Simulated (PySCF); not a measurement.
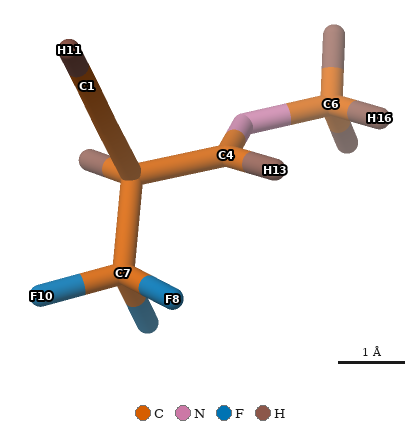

**Figure 1.** The input geometry (stick view, seen at a tilt; atoms are numbered from 1 in the order of the input).

**NMR shielding calculation, with input and output: C$_{6}$H$_{6}$F$_{3}$N**

The run: NMR shielding calculation of C$_{6}$H$_{6}$F$_{3}$N. Method and program: GIAO PBE0/ANO-RCC-VDZP NMR shielding, non-relativistic, gas phase (PySCF 2.14.0).

The geometry comes from this level: GFN2-xTB. It belongs to a series of runs on one base structure; here: PBE0/ANO-RCC-VDZP; conv 1e-06. Figures and captions count atoms from 1; the log counts them from 0 in places.

The input
```
{"job": {"kind": "nmr", "xc": "PBE0", "basis": "ANO-RCC-VDZP", "pop": false, "scf": {"conv": 1e-06}}, "charge": 0, "multiplicity": 1}
C     -1.757527     2.454319     0.756481
C     -1.345501     1.437353     0.281478
C     -0.840941     0.178409    -0.239801
C      0.534662    -0.101319     0.310864
N      1.500710    -0.233010    -0.472324
C      2.813783    -0.493736     0.015934
C     -1.789417    -0.950895     0.164633
F     -1.919926    -1.064858     1.493244
F     -1.360958    -2.141785    -0.279139
F     -3.022264    -0.780802    -0.330778
H     -2.122156     3.357682     1.145488
H     -0.796653     0.204494    -1.334047
H      0.600598    -0.167849     1.405188
H      3.470892     0.294954    -0.350976
H      3.152441    -1.433708    -0.420245
H      2.874657    -0.550307     1.110072
```

The first line tells a small driver script what to run in PySCF; the rest is the geometry in Å.

Command:
```bash
OMP_NUM_THREADS=1 python <driver script> task.json out
```

Log
```
final grid: 145288 points
cycle   1  E = -585.8232658292  dE =  1.695e+00  |g| = 9.501e-01  |ddm| = 5.654e+00
cycle   2  E = -585.5796452687  dE =  2.436e-01  |g| = 1.526e+00  |ddm| = 1.725e+00
cycle   3  E = -585.9898382775  dE = -4.102e-01  |g| = 2.004e-01  |ddm| = 1.153e+00
cycle   4  E = -585.9971667059  dE = -7.328e-03  |g| = 1.053e-01  |ddm| = 2.638e-01
cycle   5  E = -585.9996649214  dE = -2.498e-03  |g| = 2.354e-02  |ddm| = 1.000e-01
cycle   6  E = -585.9997798644  dE = -1.149e-04  |g| = 9.048e-03  |ddm| = 2.626e-02
cycle   7  E = -585.9997983667  dE = -1.850e-05  |g| = 2.388e-03  |ddm| = 9.786e-03
cycle   8  E = -585.9997995983  dE = -1.232e-06  |g| = 3.633e-04  |ddm| = 2.328e-03
cycle   9  E = -585.9997996273  dE = -2.898e-08  |g| = 1.141e-04  |ddm| = 4.173e-04
converged SCF energy = -585.9997996273

GIAO shielding tensors (ppm)
atom      isotropic    diamagn.    paramagn.     s11        s22        s33       span
  0 C      114.536     263.890    -149.354     46.106     49.043    248.460    202.354
  1 C      117.077     250.446    -133.370     27.915     29.996    293.319    265.404
  2 C      142.663     251.169    -108.506    133.348    140.271    154.370     21.022
  3 C       35.001     253.764    -218.763    -64.338     62.720    106.619    170.958
  4 N     -111.903     319.125    -431.029   -463.535   -129.615    257.440    720.974
  5 C      142.681     240.821     -98.139    119.551    126.368    182.125     62.573
  6 C       53.547     242.360    -188.813     52.437     53.637     54.568      2.131
  7 F      270.904     469.587    -198.683    193.462    273.343    345.908    152.447
  8 F      263.854     470.476    -206.622    181.717    269.498    340.348    158.631
  9 F      260.698     465.076    -204.378    181.216    253.562    347.317    166.101
 10 H       29.195      34.255      -5.061     23.765     23.812     40.006     16.240
 11 H       27.816      32.367      -4.551     25.187     26.905     31.356      6.170
 12 H       23.921      33.940     -10.019     22.274     23.689     25.800      3.526
 13 H       27.947      28.277      -0.330     25.193     26.671     31.978      6.785
 14 H       27.904      28.287      -0.383     25.200     26.682     31.831      6.631
 15 H       28.624      29.839      -1.215     26.095     27.585     32.191      6.096
```

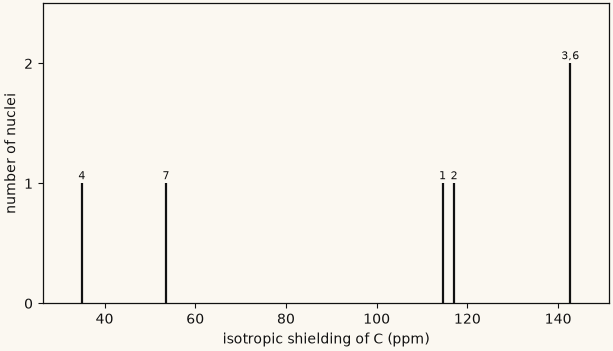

**Figure 2.** Isotropic shieldings of the carbon nuclei in this fixed geometry, labelled by atom number; shielding grows to the right, so chemical shift grows to the left. The least shielded is C4 (35.0 ppm), the most shielded C6 (142.7 ppm).

Summary

| quantity | value |
| --- | --- |
| outcome | converged |
| total energy | −585.999800 hartree |
| HOMO | −7.65 eV |
| LUMO | −0.63 eV |
| dipole moment | 2.58 D |
| isotropic shielding, C | 35.0 to 142.7 ppm |
| isotropic shielding, N | −111.9 ppm |
| isotropic shielding, F | 260.7 to 270.9 ppm |
| isotropic shielding, H | 23.9 to 29.2 ppm |
| hardware | 1 CPU thread, shared host |
| wall time | 47 s |
| peak memory | 0.83 GiB |

Notes

Settings chosen away from the usual ones: PBE0/ANO-RCC-VDZP; conv 1e-06.

Hardware used: one thread of Arm Neoverse V1. The machine was shared with other jobs.
